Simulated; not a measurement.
## LiAg3Cl3: phonon calculation

System: LiAg3Cl3 (7 atoms in the cell).
Method: DFT PBE, scalar-relativistic, plane waves, PAW.

The structure was made by a generator, so it may or may not be a known phase. The run did not end well. Figures and captions count atoms from 1; the log counts them from 0 in places.

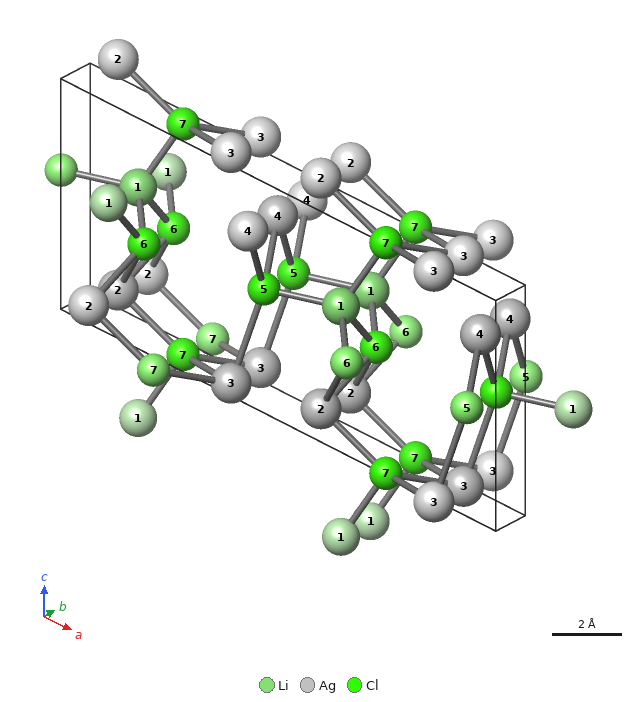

Fig. 1: The input geometry (ball-and-stick view of the cell 2 times as large as that of the calculation, set on its symmetry axes, seen slightly off an axis; neighbours outside the cell are drawn fainter; atoms are numbered from 1 in the order of the input). An atom can appear more than once, as a periodic image.

Input file:
```yaml
crystal:
  lattice:
    - [7.2083935025, -1.7770017159, 0.0052215071]
    - [7.2083935025, 1.7770017159, 0.0052215071]
    - [-2.8703206217, 0.0, 6.1344678325]
  atoms:
    - { symbol: Li, position: [0.3556777239, 0.3556777239, 0.3667236127] }
    - { symbol: Ag, position: [0.4015351358, 0.4015351358, 0.8556703179] }
    - { symbol: Ag, position: [0.6081788399, 0.6081788399, 0.9433166408] }
    - { symbol: Ag, position: [0.0352692811, 0.0352692811, 0.180784243] }
    - { symbol: Cl, position: [0.5325110729, 0.5325110729, 0.4616940481] }
    - { symbol: Cl, position: [0.8083780354, 0.8083780354, 0.5328812962] }
    - { symbol: Cl, position: [0.252591911, 0.252591911, 0.9922288413] }
basis:
  ecutwfc: 420
kpoints:
  mp_grid: { grid: [12, 12, 6] }
hamiltonian:
  xc: pbe
scf:
  occupations: { method: fermi_dirac, width: 0.15 }
output:
  eigenvalues: true
phonons:
  method: dfpt
  eigenvectors: true
```

Run on 4 threads of Intel Xeon @ 2.90GHz (Ice Lake), 128 GiB of memory available, shared host.

Run as:
```bash
dft run input.yaml --threads 4 --pin off --max-ram 8192MiB --backend cpu --events-out ev --progress --plain --runs-dir out
```

Output:
```
band count auto-derived: 50 (N_el = 81.0; filled up to band 41; 49 by the electrons, moments and atoms)
zone centre: on kpoints.mp_grid the ground state, and the responses unless they are solved on pairs of k-points, stand on 242 of the mesh's 864 k-points, reduced under 2 symmetry operations, with k and −k counted as one. Each operation leaves every solved displacement unchanged or reverses it
Engine: dft, x86_64-unknown-linux-gnu
Pseudopotentials: kind: paw
Pseudopotential: Li, paw, valence charge 3, recommended cutoff 420 eV (normal), Li.paw
Pseudopotential: Ag, paw, valence charge 19, recommended cutoff 420 eV (normal), Ag.paw
Pseudopotential: Cl, paw, valence charge 7, recommended cutoff 420 eV (normal), Cl.paw
Functional definition: PBE
  parameter kappa = 0.804
  parameter beta = 0.06672455060314922
  exchange = pbe_x(kappa = kappa, mu = beta*pi^2/3)
  correlation = pbe_c(beta = beta)
Crystal: 7 atoms, lattice volume = 157.210 Å³
Basis set: ecut = 420 eV, 3053 PW (Γ), exchange–correlation on 100×100×96 points (8 copies of the dense FFT grid, shifted against one another)
Bands: 50, of which v1, the nominal top of the filled ones, is band 41 counted from 1 (40 counted from 0)
Symmetry: 2 space group operations
k-points: 242 of 864 (time reversal used)
Non-local potential: Li, projectors of the file, l = 0: 3, l = 1: 2, l = 2: 1
Non-local potential: Ag, projectors of the file, l = 0: 3, l = 1: 2, l = 2: 2, l = 3: 1
Non-local potential: Cl, projectors of the file, l = 0: 2, l = 1: 2, l = 2: 2
PAW form: soft (Blöchl's): semilocal exchange-correlation on the pseudo side does not see the compensation charge
PAW one-centre angular grid: Li, 110 points (default); XC on 64 Gauss nodes
PAW one-centre angular grid: Ag, 590 points (default); XC on 64 Gauss nodes
PAW one-centre angular grid: Cl, 110 points (default); XC on 64 Gauss nodes
Initial density: superposition of atomic densities (neutral atoms: chi_scale 0, normalization atom), corrected by the library's trained network
Initial wavefunctions: pseudopotential atomic-orbital guess
Functional: x = pbe(κ = 0.804, μ = 0.2195149727645171), c = pbe(β = 0.06672455060314922)
SCF iter   1: F=—  HF=-26219.666391 eV  |F-HF|=—  |Δ(HF+E_count)|=         —  Δρ=2.69e-3  dr2=2.55e-2  ethr=1.77e-3  ⟨swp⟩=7.7  Hψ=46906  notcnv=0  defer=26
preconditioner: auto → Kerker (q_TF=auto, 2.443 Å⁻¹)  [metal: Δε(μ)=0.012 eV  Ē_g=10.227 eV  σ=0.150 eV  W_gap=0.02  n_scr=38 (ndim 8)  ℏωp=22.0 eV  f_vac=0.113  D(μ)=0.67/eV (n_scr^D=0)]
SCF iter   2: F=—  HF=-26219.664339 eV  |F-HF|=—  |Δ(HF+E_count)|=   2.05e-3  Δρ=1.43e-3  dr2=1.21e-2  ethr=3.14e-5  ⟨swp⟩=1.5  Hψ=15796  notcnv=0  defer=26
SCF iter   3: F=—  HF=-26219.661834 eV  |F-HF|=—  |Δ(HF+E_count)|=   2.51e-3  Δρ=6.60e-4  dr2=3.28e-3  ethr=1.50e-5  ⟨swp⟩=2.4  Hψ=17549  notcnv=0  defer=26
SCF iter   4: F=—  HF=-26219.660991 eV  |F-HF|=—  |Δ(HF+E_count)|=   8.43e-4  Δρ=3.76e-4  dr2=7.11e-4  ethr=4.05e-6  ⟨swp⟩=2.4  Hψ=17331  notcnv=0  defer=26
SCF iter   5: F=—  HF=-26219.660858 eV  |F-HF|=—  |Δ(HF+E_count)|=   1.33e-4  Δρ=2.14e-4  dr2=1.53e-4  ethr=8.78e-7  ⟨swp⟩=2.2  Hψ=17427  notcnv=0  defer=26
SCF iter   6: F=—  HF=-26219.660873 eV  |F-HF|=—  |Δ(HF+E_count)|=   1.48e-5  Δρ=1.16e-4  dr2=3.04e-5  ethr=1.89e-7  ⟨swp⟩=2.0  Hψ=18146  notcnv=0  defer=26
SCF iter   7: F=—  HF=-26219.660882 eV  |F-HF|=—  |Δ(HF+E_count)|=   9.36e-6  Δρ=5.46e-5  dr2=6.96e-6  ethr=3.76e-8  ⟨swp⟩=2.0  Hψ=19954  notcnv=0  defer=26
SCF iter   8: F=—  HF=-26219.660873 eV  |F-HF|=—  |Δ(HF+E_count)|=   8.82e-6  Δρ=1.79e-5  dr2=1.17e-6  ethr=8.59e-9  ⟨swp⟩=2.0  Hψ=17572  notcnv=0  defer=26
SCF iter   9: F=—  HF=-26219.660874 eV  |F-HF|=—  |Δ(HF+E_count)|=   7.78e-7  Δρ=6.98e-6  dr2=2.33e-7  ethr=1.45e-9  ⟨swp⟩=2.0  Hψ=17489  notcnv=0  defer=26
SCF iter  10: F=—  HF=-26219.660874 eV  |F-HF|=—  |Δ(HF+E_count)|=   9.34e-8  Δρ=2.37e-6  dr2=2.53e-8  ethr=2.88e-10  ⟨swp⟩=2.0  Hψ=17810  notcnv=0  defer=26
SCF iter  11: F=—  HF=-26219.660874 eV  |F-HF|=—  |Δ(HF+E_count)|=   9.77e-9  Δρ=1.18e-6  dr2=5.53e-9  ethr=3.13e-11  ⟨swp⟩=2.0  Hψ=17322  notcnv=0  defer=26
SCF iter  12: F=—  HF=-26219.660874 eV  |F-HF|=—  |Δ(HF+E_count)|=   3.19e-9  Δρ=8.17e-7  dr2=1.67e-9  ethr=6.83e-12  ⟨swp⟩=2.0  Hψ=17542  notcnv=0  defer=26
SCF iter  13: F=—  HF=-26219.660874 eV  |F-HF|=—  |Δ(HF+E_count)|=  1.96e-10  Δρ=4.41e-7  dr2=4.71e-10  ethr=2.06e-12  ⟨swp⟩=2.0  Hψ=19952  notcnv=0  defer=26
SCF iter  14: F=—  HF=-26219.660874 eV  |F-HF|=—  |Δ(HF+E_count)|=  9.46e-11  Δρ=1.62e-7  dr2=7.21e-11  ethr=1.00e-12  ⟨swp⟩=2.3  Hψ=17227  notcnv=0  defer=26
SCF iter  15: F=—  HF=-26219.660874 eV  |F-HF|=—  |Δ(HF+E_count)|=  1.46e-11  Δρ=1.04e-7  dr2=2.34e-11  ethr=1.00e-12  ⟨swp⟩=1.0  Hψ=11591  notcnv=0  defer=26
SCF iter  16: F=-26219.660874 eV  HF=-26219.660874 eV  |F-HF|=0.00e0  |Δ(HF+E_count)|=  3.64e-12  Δρ=3.11e-8  dr2=2.65e-12  ethr=1.00e-12  ⟨swp⟩=10.9  Hψ=58215  notcnv=0
SCF 1 converged in 16 iterations: F = -26219.660874 eV  dr2 = 2.65e-12
  greatest PAW one-centre occupation: 1.000 electrons in one spin orbital (limit 2), on the Ag atom at site 3 (counted from 0), in its partial waves of l = 0
```

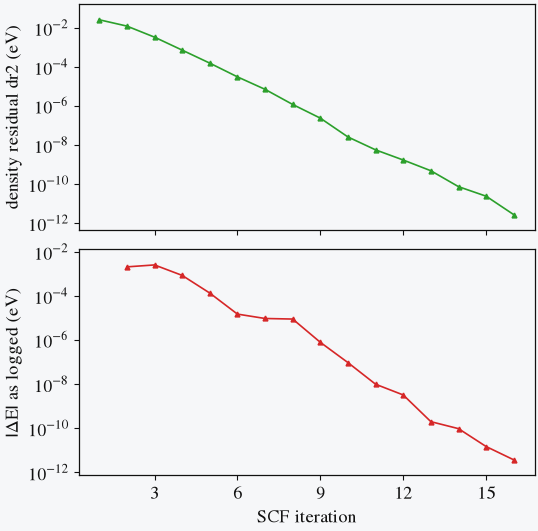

Fig. 2: Convergence of the self-consistent field: density residual dr2 and size of the energy change against the SCF iteration. The run ended after 16 iterations.

```
DFPT response loops at Γ: preconditioner auto → Kerker (q_TF=auto, 2.443 Å⁻¹) (partly filled bands, converged f_vac=0.109); β = 1.00, the filter's whole step (`scf.mixing.beta` (0.50) is not read by the response loops under this deck's `scf.mixing.preconditioner`; to damp them name `kerker` or `kerker_dos`, under which they read `scf.mixing.beta`, and type it under 1.00, their step now; both keys bind the ground state too); Broyden in place of MSR1
```

Outcome:

```json
{"quantity": "outcome", "value": "stopped at the time limit"}
{"quantity": "space group (tolerance 0.01 Å)", "value": "Cm (8)"}
{"quantity": "wall time", "value": "12 min (CPU time 46 min)"}
{"quantity": "peak memory", "value": "4.9 GiB"}
```

The run was cut off by its time limit, so the output is incomplete. Results for this metal are sensitive to the k-point mesh.
